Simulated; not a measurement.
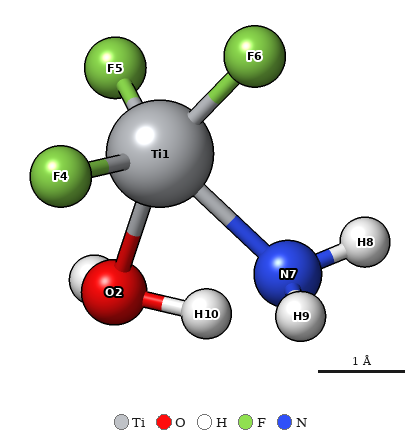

Fig. 1: The structure as given in the input (ball-and-stick view, seen at a tilt; atoms are numbered from 1 in the order of the input). Sticks mark near contacts.

**Run report: TiNH$_{4}$OF$_{3}$, molecular dynamics (part 1 of 5)**

System: TiNH$_{4}$OF$_{3}$.
Method: RKS PBE0/def2-SVP.

It belongs to a series of runs on one base structure; here: dynamics from the highest image of the converged band. Figures and captions count atoms from 1; the log counts them from 0 in places.

Input
```yaml
crystal:
  periodic: [false, false, false]
  atoms:
    - { symbol: Ti, position_ang: [0.243756, -0.298092, -0.007185] }
    - { symbol: O, position_ang: [0.353109, 0.095983, 2.036716] }
    - { symbol: H, position_ang: [-0.439609, 0.367221, 2.513886] }
    - { symbol: F, position_ang: [1.490077, 0.794441, -0.499276] }
    - { symbol: F, position_ang: [-1.371085, 0.363911, 0.06675] }
    - { symbol: F, position_ang: [0.013197, -1.300296, -1.418893] }
    - { symbol: "N", position_ang: [0.91371, -1.93355, 1.050278] }
    - { symbol: H, position_ang: [0.37666, -2.783697, 0.877493] }
    - { symbol: H, position_ang: [1.895115, -2.159091, 0.880133] }
    - { symbol: H, position_ang: [0.610966, -1.011331, 2.007098] }
basis:
  gaussian: { orbitals: def2-SVP }
hamiltonian:
  xc: pbe0
md:
  timestep: 0.5
  n_steps: 200
  ensemble: nve
  temperature: 100.0
  initial_velocities: maxwell_boltzmann
  seed: 4933
```

Run on 4 threads of Arm Neoverse V2, 24 GiB of memory available, shared host.

Launched with:
```bash
dft run input.yaml --threads 4 --pin off --max-ram 5120MiB --backend cpu --events-out ev --progress --plain --runs-dir out
```

What the program printed
```
Engine: dft, aarch64-unknown-linux-gnu
Functional definition: PBE0
  parameter a = 0.25
  parameter kappa = 0.804
  parameter beta = 0.06672455060314922
  exchange = (1 - a)*pbe_x(kappa = kappa, mu = beta*pi^2/3) + a*exact_x
  correlation = pbe_c(beta = beta)
1339 factors; integrals over basis functions are off by at most 4.5e-4 eV
mean field evaluation 1: about -34831.2666 eV, gradient 8.8e1 eV
mean field evaluation 2: about -34528.4159 eV, gradient 4.1e2 eV
mean field evaluation 4: about -34845.0717 eV, gradient 1.5e1 eV
mean field evaluation 8: about -34845.5689 eV, gradient 3.0e-1 eV
mean field evaluation 16: about -34845.6249 eV, gradient 4.4e-4 eV
mean field -34845.62490220 eV, -1280.5530959428 hartree, gradient 4.5e-5 eV, S^2 0.000000; 0 other end points of the search recorded, 0 dependent functions left out
the calculation of the forces begins
reference -34845.62498235 eV, -1280.5530988885 hartree; 34, 34 occupied and 87, 87 virtual orbitals, 1339 factors
md step     0: t =     0.00 fs  T =   100.0 K  F+E_penalty+E_count = -34845.62490220 eV  E_kin = 0.103408 eV  conserved = -34845.52149420 eV  (31 SCF iters)
these checks for a lower state are left out or cut short: starts, cluster_reference, orbital_swaps, neighbouring_geometries, increment
1339 factors; integrals over basis functions are off by at most 4.4e-4 eV
mean field -34845.62381743 eV, -1280.5530560785 hartree, gradient 2.5e-5 eV, S^2 0.000000; 0 other end points of the search recorded, 0 dependent functions left out
the calculation of the forces begins
reference -34845.62389759 eV, -1280.5530590244 hartree; 34, 34 occupied and 87, 87 virtual orbitals, 1339 factors
md step     1: t =     0.50 fs  T =    99.0 K  F+E_penalty+E_count = -34845.62381743 eV  E_kin = 0.102339 eV  conserved = -34845.52147850 eV  (35 SCF iters)
[... from here on the SCF iterations and repeated set-up lines of each step are left out, up to the last step ...]
md step     2: t =     1.00 fs  T =    96.0 K  F+E_penalty+E_count = -34845.62075309 eV  E_kin = 0.099316 eV  conserved = -34845.52143710 eV  (35 SCF iters)
md step     3: t =     1.50 fs  T =    91.8 K  F+E_penalty+E_count = -34845.61636304 eV  E_kin = 0.094977 eV  conserved = -34845.52138636 eV  (35 SCF iters)
md step     4: t =     2.00 fs  T =    87.1 K  F+E_penalty+E_count = -34845.61144844 eV  E_kin = 0.090103 eV  conserved = -34845.52134496 eV  (35 SCF iters)
md step     5: t =     2.50 fs  T =    82.5 K  F+E_penalty+E_count = -34845.60666635 eV  E_kin = 0.085341 eV  conserved = -34845.52132555 eV  (35 SCF iters)
md step     6: t =     3.00 fs  T =    78.3 K  F+E_penalty+E_count = -34845.60233587 eV  E_kin = 0.081008 eV  conserved = -34845.52132822 eV  (35 SCF iters)
md step     7: t =     3.50 fs  T =    74.6 K  F+E_penalty+E_count = -34845.59843388 eV  E_kin = 0.077092 eV  conserved = -34845.52134185 eV  (35 SCF iters)
md step     8: t =     4.00 fs  T =    71.0 K  F+E_penalty+E_count = -34845.59476382 eV  E_kin = 0.073413 eV  conserved = -34845.52135126 eV  (35 SCF iters)
md step     9: t =     4.50 fs  T =    67.5 K  F+E_penalty+E_count = -34845.59119071 eV  E_kin = 0.069846 eV  conserved = -34845.52134504 eV  (35 SCF iters)
md step    10: t =     5.00 fs  T =    64.3 K  F+E_penalty+E_count = -34845.58781255 eV  E_kin = 0.066490 eV  conserved = -34845.52132223 eV  (29 SCF iters)
md step    11: t =     5.50 fs  T =    61.6 K  F+E_penalty+E_count = -34845.58497956 eV  E_kin = 0.063688 eV  conserved = -34845.52129182 eV  (29 SCF iters)
md step    12: t =     6.00 fs  T =    59.9 K  F+E_penalty+E_count = -34845.58316046 eV  E_kin = 0.061893 eV  conserved = -34845.52126773 eV  (28 SCF iters)
md step    13: t =     6.50 fs  T =    59.4 K  F+E_penalty+E_count = -34845.58272687 eV  E_kin = 0.061464 eV  conserved = -34845.52126264 eV  (28 SCF iters)
md step    14: t =     7.00 fs  T =    60.4 K  F+E_penalty+E_count = -34845.58375676 eV  E_kin = 0.062475 eV  conserved = -34845.52128208 eV  (27 SCF iters)
md step    15: t =     7.50 fs  T =    62.5 K  F+E_penalty+E_count = -34845.58594649 eV  E_kin = 0.064624 eV  conserved = -34845.52132223 eV  (28 SCF iters)
md step    16: t =     8.00 fs  T =    65.1 K  F+E_penalty+E_count = -34845.58867009 eV  E_kin = 0.067299 eV  conserved = -34845.52137136 eV  (27 SCF iters)
md step    17: t =     8.50 fs  T =    67.5 K  F+E_penalty+E_count = -34845.59116389 eV  E_kin = 0.069750 eV  conserved = -34845.52141386 eV  (28 SCF iters)
md step    18: t =     9.00 fs  T =    69.0 K  F+E_penalty+E_count = -34845.59276833 eV  E_kin = 0.071332 eV  conserved = -34845.52143653 eV  (27 SCF iters)
md step    19: t =     9.50 fs  T =    69.3 K  F+E_penalty+E_count = -34845.59313507 eV  E_kin = 0.071702 eV  conserved = -34845.52143319 eV  (34 SCF iters)
md step    20: t =    10.00 fs  T =    68.6 K  F+E_penalty+E_count = -34845.59232152 eV  E_kin = 0.070914 eV  conserved = -34845.52140750 eV  (27 SCF iters)
md step    21: t =    10.50 fs  T =    67.1 K  F+E_penalty+E_count = -34845.59073093 eV  E_kin = 0.069359 eV  conserved = -34845.52137193 eV  (28 SCF iters)
md step    22: t =    11.00 fs  T =    65.3 K  F+E_penalty+E_count = -34845.58891673 eV  E_kin = 0.067574 eV  conserved = -34845.52134308 eV  (29 SCF iters)
md step    23: t =    11.50 fs  T =    63.8 K  F+E_penalty+E_count = -34845.58733018 eV  E_kin = 0.065997 eV  conserved = -34845.52133336 eV  (28 SCF iters)
md step    24: t =    12.00 fs  T =    62.6 K  F+E_penalty+E_count = -34845.58612952 eV  E_kin = 0.064784 eV  conserved = -34845.52134531 eV  (28 SCF iters)
md step    25: t =    12.50 fs  T =    61.7 K  F+E_penalty+E_count = -34845.58514136 eV  E_kin = 0.063771 eV  conserved = -34845.52137053 eV  (29 SCF iters)
md step    26: t =    13.00 fs  T =    60.5 K  F+E_penalty+E_count = -34845.58399140 eV  E_kin = 0.062597 eV  conserved = -34845.52139417 eV  (37 SCF iters)
md step    27: t =    13.50 fs  T =    58.9 K  F+E_penalty+E_count = -34845.58233286 eV  E_kin = 0.060930 eV  conserved = -34845.52140260 eV  (36 SCF iters)
md step    28: t =    14.00 fs  T =    56.7 K  F+E_penalty+E_count = -34845.58005705 eV  E_kin = 0.058668 eV  conserved = -34845.52138946 eV  (28 SCF iters)
md step    29: t =    14.50 fs  T =    54.2 K  F+E_penalty+E_count = -34845.57739300 eV  E_kin = 0.056036 eV  conserved = -34845.52135720 eV  (29 SCF iters)
md step    30: t =    15.00 fs  T =    51.8 K  F+E_penalty+E_count = -34845.57486997 eV  E_kin = 0.053555 eV  conserved = -34845.52131451 eV  (29 SCF iters)
md step    31: t =    15.50 fs  T =    50.2 K  F+E_penalty+E_count = -34845.57317940 eV  E_kin = 0.051907 eV  conserved = -34845.52127278 eV  (29 SCF iters)
md step    32: t =    16.00 fs  T =    50.0 K  F+E_penalty+E_count = -34845.57299604 eV  E_kin = 0.051754 eV  conserved = -34845.52124217 eV  (29 SCF iters)
md step    33: t =    16.50 fs  T =    51.8 K  F+E_penalty+E_count = -34845.57481350 eV  E_kin = 0.053583 eV  conserved = -34845.52123041 eV  (29 SCF iters)
md step    34: t =    17.00 fs  T =    55.7 K  F+E_penalty+E_count = -34845.57882270 eV  E_kin = 0.057582 eV  conserved = -34845.52124098 eV  (29 SCF iters)
md step    35: t =    17.50 fs  T =    61.5 K  F+E_penalty+E_count = -34845.58485743 eV  E_kin = 0.063585 eV  conserved = -34845.52127239 eV  (29 SCF iters)
md step    36: t =    18.00 fs  T =    68.8 K  F+E_penalty+E_count = -34845.59242421 eV  E_kin = 0.071107 eV  conserved = -34845.52131697 eV  (29 SCF iters)
md step    37: t =    18.50 fs  T =    76.8 K  F+E_penalty+E_count = -34845.60082559 eV  E_kin = 0.079463 eV  conserved = -34845.52136265 eV  (29 SCF iters)
md step    38: t =    19.00 fs  T =    85.1 K  F+E_penalty+E_count = -34845.60934762 eV  E_kin = 0.087950 eV  conserved = -34845.52139739 eV  (28 SCF iters)
md step    39: t =    19.50 fs  T =    92.9 K  F+E_penalty+E_count = -34845.61744352 eV  E_kin = 0.096029 eV  conserved = -34845.52141466 eV  (28 SCF iters)
md step    40: t =    20.00 fs  T =   100.0 K  F+E_penalty+E_count = -34845.62483298 eV  E_kin = 0.103417 eV  conserved = -34845.52141634 eV  (29 SCF iters)
md step    41: t =    20.50 fs  T =   106.4 K  F+E_penalty+E_count = -34845.63147508 eV  E_kin = 0.110064 eV  conserved = -34845.52141073 eV  (28 SCF iters)
md step    42: t =    21.00 fs  T =   112.2 K  F+E_penalty+E_count = -34845.63744250 eV  E_kin = 0.116036 eV  conserved = -34845.52140698 eV  (28 SCF iters)
md step    43: t =    21.50 fs  T =   117.4 K  F+E_penalty+E_count = -34845.64278133 eV  E_kin = 0.121371 eV  conserved = -34845.52141004 eV  (32 SCF iters)
md step    44: t =    22.00 fs  T =   121.9 K  F+E_penalty+E_count = -34845.64743787 eV  E_kin = 0.126020 eV  conserved = -34845.52141811 eV  (27 SCF iters)
md step    45: t =    22.50 fs  T =   125.6 K  F+E_penalty+E_count = -34845.65128337 eV  E_kin = 0.129858 eV  conserved = -34845.52142549 eV  (28 SCF iters)
md step    46: t =    23.00 fs  T =   128.4 K  F+E_penalty+E_count = -34845.65419778 eV  E_kin = 0.132770 eV  conserved = -34845.52142735 eV  (29 SCF iters)
md step    47: t =    23.50 fs  T =   130.3 K  F+E_penalty+E_count = -34845.65614590 eV  E_kin = 0.134724 eV  conserved = -34845.52142227 eV  (29 SCF iters)
md step    48: t =    24.00 fs  T =   131.3 K  F+E_penalty+E_count = -34845.65720354 eV  E_kin = 0.135792 eV  conserved = -34845.52141179 eV  (29 SCF iters)
md step    49: t =    24.50 fs  T =   131.7 K  F+E_penalty+E_count = -34845.65753599 eV  E_kin = 0.136137 eV  conserved = -34845.52139866 eV  (29 SCF iters)
md step    50: t =    25.00 fs  T =   131.5 K  F+E_penalty+E_count = -34845.65735833 eV  E_kin = 0.135974 eV  conserved = -34845.52138457 eV  (28 SCF iters)
md step    51: t =    25.50 fs  T =   131.1 K  F+E_penalty+E_count = -34845.65690774 eV  E_kin = 0.135538 eV  conserved = -34845.52136994 eV  (29 SCF iters)
md step    52: t =    26.00 fs  T =   130.6 K  F+E_penalty+E_count = -34845.65643581 eV  E_kin = 0.135081 eV  conserved = -34845.52135435 eV  (28 SCF iters)
md step    53: t =    26.50 fs  T =   130.4 K  F+E_penalty+E_count = -34845.65621133 eV  E_kin = 0.134874 eV  conserved = -34845.52133767 eV  (29 SCF iters)
md step    54: t =    27.00 fs  T =   130.7 K  F+E_penalty+E_count = -34845.65651650 eV  E_kin = 0.135195 eV  conserved = -34845.52132150 eV  (29 SCF iters)
md step    55: t =    27.50 fs  T =   131.8 K  F+E_penalty+E_count = -34845.65762214 eV  E_kin = 0.136314 eV  conserved = -34845.52130817 eV  (29 SCF iters)
md step    56: t =    28.00 fs  T =   133.9 K  F+E_penalty+E_count = -34845.65974735 eV  E_kin = 0.138447 eV  conserved = -34845.52130078 eV  (29 SCF iters)
md step    57: t =    28.50 fs  T =   137.0 K  F+E_penalty+E_count = -34845.66301407 eV  E_kin = 0.141713 eV  conserved = -34845.52130121 eV  (29 SCF iters)
md step    58: t =    29.00 fs  T =   141.3 K  F+E_penalty+E_count = -34845.66741729 eV  E_kin = 0.146107 eV  conserved = -34845.52131012 eV  (29 SCF iters)
md step    59: t =    29.50 fs  T =   146.5 K  F+E_penalty+E_count = -34845.67281530 eV  E_kin = 0.151488 eV  conserved = -34845.52132744 eV  (28 SCF iters)
md step    60: t =    30.00 fs  T =   152.4 K  F+E_penalty+E_count = -34845.67893378 eV  E_kin = 0.157582 eV  conserved = -34845.52135200 eV  (29 SCF iters)
md step    61: t =    30.50 fs  T =   158.6 K  F+E_penalty+E_count = -34845.68538096 eV  E_kin = 0.163999 eV  conserved = -34845.52138236 eV  (28 SCF iters)
md step    62: t =    31.00 fs  T =   164.7 K  F+E_penalty+E_count = -34845.69167749 eV  E_kin = 0.170263 eV  conserved = -34845.52141497 eV  (28 SCF iters)
md step    63: t =    31.50 fs  T =   170.1 K  F+E_penalty+E_count = -34845.69731812 eV  E_kin = 0.175875 eV  conserved = -34845.52144325 eV  (28 SCF iters)
md step    64: t =    32.00 fs  T =   174.5 K  F+E_penalty+E_count = -34845.70186867 eV  E_kin = 0.180408 eV  conserved = -34845.52146082 eV  (38 SCF iters)
md step    65: t =    32.50 fs  T =   177.6 K  F+E_penalty+E_count = -34845.70506671 eV  E_kin = 0.183603 eV  conserved = -34845.52146366 eV  (34 SCF iters)
md step    66: t =    33.00 fs  T =   179.3 K  F+E_penalty+E_count = -34845.70688408 eV  E_kin = 0.185432 eV  conserved = -34845.52145246 eV  (38 SCF iters)
md step    67: t =    33.50 fs  T =   179.9 K  F+E_penalty+E_count = -34845.70751295 eV  E_kin = 0.186079 eV  conserved = -34845.52143347 eV  (37 SCF iters)
md step    68: t =    34.00 fs  T =   179.7 K  F+E_penalty+E_count = -34845.70726780 eV  E_kin = 0.185852 eV  conserved = -34845.52141622 eV  (37 SCF iters)
md step    69: t =    34.50 fs  T =   178.9 K  F+E_penalty+E_count = -34845.70643749 eV  E_kin = 0.185028 eV  conserved = -34845.52140947 eV  (38 SCF iters)
md step    70: t =    35.00 fs  T =   177.7 K  F+E_penalty+E_count = -34845.70515112 eV  E_kin = 0.183734 eV  conserved = -34845.52141675 eV  (38 SCF iters)
md step    71: t =    35.50 fs  T =   175.9 K  F+E_penalty+E_count = -34845.70332737 eV  E_kin = 0.181894 eV  conserved = -34845.52143290 eV  (38 SCF iters)
md step    72: t =    36.00 fs  T =   173.4 K  F+E_penalty+E_count = -34845.70075130 eV  E_kin = 0.179305 eV  conserved = -34845.52144605 eV  (37 SCF iters)
md step    73: t =    36.50 fs  T =   170.0 K  F+E_penalty+E_count = -34845.69725894 eV  E_kin = 0.175817 eV  conserved = -34845.52144196 eV  (38 SCF iters)
md step    74: t =    37.00 fs  T =   165.9 K  F+E_penalty+E_count = -34845.69295027 eV  E_kin = 0.171538 eV  conserved = -34845.52141256 eV  (38 SCF iters)
md step    75: t =    37.50 fs  T =   161.4 K  F+E_penalty+E_count = -34845.68830960 eV  E_kin = 0.166948 eV  conserved = -34845.52136155 eV  (38 SCF iters)
md step    76: t =    38.00 fs  T =   157.5 K  F+E_penalty+E_count = -34845.68414498 eV  E_kin = 0.162840 eV  conserved = -34845.52130469 eV  (28 SCF iters)
md step    77: t =    38.50 fs  T =   154.8 K  F+E_penalty+E_count = -34845.68134743 eV  E_kin = 0.160085 eV  conserved = -34845.52126209 eV  (28 SCF iters)
md step    78: t =    39.00 fs  T =   154.1 K  F+E_penalty+E_count = -34845.68057850 eV  E_kin = 0.159329 eV  conserved = -34845.52124939 eV  (28 SCF iters)
md step    79: t =    39.50 fs  T =   155.5 K  F+E_penalty+E_count = -34845.68203143 eV  E_kin = 0.160761 eV  conserved = -34845.52127042 eV  (28 SCF iters)
md step    80: t =    40.00 fs  T =   158.6 K  F+E_penalty+E_count = -34845.68537268 eV  E_kin = 0.164056 eV  conserved = -34845.52131647 eV  (28 SCF iters)
md step    81: t =    40.50 fs  T =   163.0 K  F+E_penalty+E_count = -34845.68987752 eV  E_kin = 0.168507 eV  conserved = -34845.52137034 eV  (28 SCF iters)
md step    82: t =    41.00 fs  T =   167.6 K  F+E_penalty+E_count = -34845.69469462 eV  E_kin = 0.173280 eV  conserved = -34845.52141471 eV  (37 SCF iters)
md step    83: t =    41.50 fs  T =   171.8 K  F+E_penalty+E_count = -34845.69912773 eV  E_kin = 0.177691 eV  conserved = -34845.52143703 eV  (37 SCF iters)
md step    84: t =    42.00 fs  T =   175.4 K  F+E_penalty+E_count = -34845.70283283 eV  E_kin = 0.181398 eV  conserved = -34845.52143453 eV  (37 SCF iters)
md step    85: t =    42.50 fs  T =   178.4 K  F+E_penalty+E_count = -34845.70585821 eV  E_kin = 0.184443 eV  conserved = -34845.52141493 eV  (32 SCF iters)
md step    86: t =    43.00 fs  T =   181.0 K  F+E_penalty+E_count = -34845.70851981 eV  E_kin = 0.187127 eV  conserved = -34845.52139317 eV  (37 SCF iters)
md step    87: t =    43.50 fs  T =   183.5 K  F+E_penalty+E_count = -34845.71116845 eV  E_kin = 0.189784 eV  conserved = -34845.52138417 eV  (37 SCF iters)
md step    88: t =    44.00 fs  T =   186.2 K  F+E_penalty+E_count = -34845.71395267 eV  E_kin = 0.192556 eV  conserved = -34845.52139674 eV  (37 SCF iters)
md step    89: t =    44.50 fs  T =   188.8 K  F+E_penalty+E_count = -34845.71668086 eV  E_kin = 0.195252 eV  conserved = -34845.52142886 eV  (37 SCF iters)
md step    90: t =    45.00 fs  T =   190.9 K  F+E_penalty+E_count = -34845.71885289 eV  E_kin = 0.197385 eV  conserved = -34845.52146763 eV  (37 SCF iters)
md step    91: t =    45.50 fs  T =   191.8 K  F+E_penalty+E_count = -34845.71986242 eV  E_kin = 0.198369 eV  conserved = -34845.52149390 eV  (37 SCF iters)
md step    92: t =    46.00 fs  T =   191.3 K  F+E_penalty+E_count = -34845.71929280 eV  E_kin = 0.197801 eV  conserved = -34845.52149133 eV  (37 SCF iters)
md step    93: t =    46.50 fs  T =   189.3 K  F+E_penalty+E_count = -34845.71716958 eV  E_kin = 0.195715 eV  conserved = -34845.52145482 eV  (36 SCF iters)
md step    94: t =    47.00 fs  T =   186.3 K  F+E_penalty+E_count = -34845.71403692 eV  E_kin = 0.192642 eV  conserved = -34845.52139463 eV  (36 SCF iters)
md step    95: t =    47.50 fs  T =   183.2 K  F+E_penalty+E_count = -34845.71080148 eV  E_kin = 0.189470 eV  conserved = -34845.52133174 eV  (36 SCF iters)
md step    96: t =    48.00 fs  T =   181.0 K  F+E_penalty+E_count = -34845.70841388 eV  E_kin = 0.187126 eV  conserved = -34845.52128802 eV  (36 SCF iters)
md step    97: t =    48.50 fs  T =   180.1 K  F+E_penalty+E_count = -34845.70754098 eV  E_kin = 0.186267 eV  conserved = -34845.52127407 eV  (36 SCF iters)
md step    98: t =    49.00 fs  T =   180.9 K  F+E_penalty+E_count = -34845.70838885 eV  E_kin = 0.187100 eV  conserved = -34845.52128845 eV  (36 SCF iters)
md step    99: t =    49.50 fs  T =   183.2 K  F+E_penalty+E_count = -34845.71072990 eV  E_kin = 0.189412 eV  conserved = -34845.52131818 eV  (36 SCF iters)
md step   100: t =    50.00 fs  T =   186.4 K  F+E_penalty+E_count = -34845.71410260 eV  E_kin = 0.192756 eV  conserved = -34845.52134646 eV  (36 SCF iters)
md step   101: t =    50.50 fs  T =   190.2 K  F+E_penalty+E_count = -34845.71807271 eV  E_kin = 0.196713 eV  conserved = -34845.52136017 eV  (36 SCF iters)
md step   102: t =    51.00 fs  T =   194.5 K  F+E_penalty+E_count = -34845.72243617 eV  E_kin = 0.201081 eV  conserved = -34845.52135558 eV  (37 SCF iters)
md step   103: t =    51.50 fs  T =   199.1 K  F+E_penalty+E_count = -34845.72727625 eV  E_kin = 0.205937 eV  conserved = -34845.52133945 eV  (31 SCF iters)
md step   104: t =    52.00 fs  T =   204.6 K  F+E_penalty+E_count = -34845.73285628 eV  E_kin = 0.211530 eV  conserved = -34845.52132580 eV  (36 SCF iters)
md step   105: t =    52.50 fs  T =   210.9 K  F+E_penalty+E_count = -34845.73940119 eV  E_kin = 0.218072 eV  conserved = -34845.52132902 eV  (37 SCF iters)
md step   106: t =    53.00 fs  T =   218.1 K  F+E_penalty+E_count = -34845.74687184 eV  E_kin = 0.225515 eV  conserved = -34845.52135717 eV  (37 SCF iters)
md step   107: t =    53.50 fs  T =   225.7 K  F+E_penalty+E_count = -34845.75483959 eV  E_kin = 0.233432 eV  conserved = -34845.52140735 eV  (36 SCF iters)
md step   108: t =    54.00 fs  T =   233.1 K  F+E_penalty+E_count = -34845.76253174 eV  E_kin = 0.241066 eV  conserved = -34845.52146581 eV  (37 SCF iters)
md step   109: t =    54.50 fs  T =   239.4 K  F+E_penalty+E_count = -34845.76904710 eV  E_kin = 0.247534 eV  conserved = -34845.52151274 eV  (36 SCF iters)
md step   110: t =    55.00 fs  T =   243.8 K  F+E_penalty+E_count = -34845.77366085 eV  E_kin = 0.252129 eV  conserved = -34845.52153141 eV  (37 SCF iters)
md step   111: t =    55.50 fs  T =   246.2 K  F+E_penalty+E_count = -34845.77608000 eV  E_kin = 0.254563 eV  conserved = -34845.52151719 eV  (37 SCF iters)
```

The PBE0/def2-SVP dynamics run behind this (10 atoms in its input) took 7.1 min on 4 threads of Arm Neoverse V2. The machine was shared, and the program was a development build.
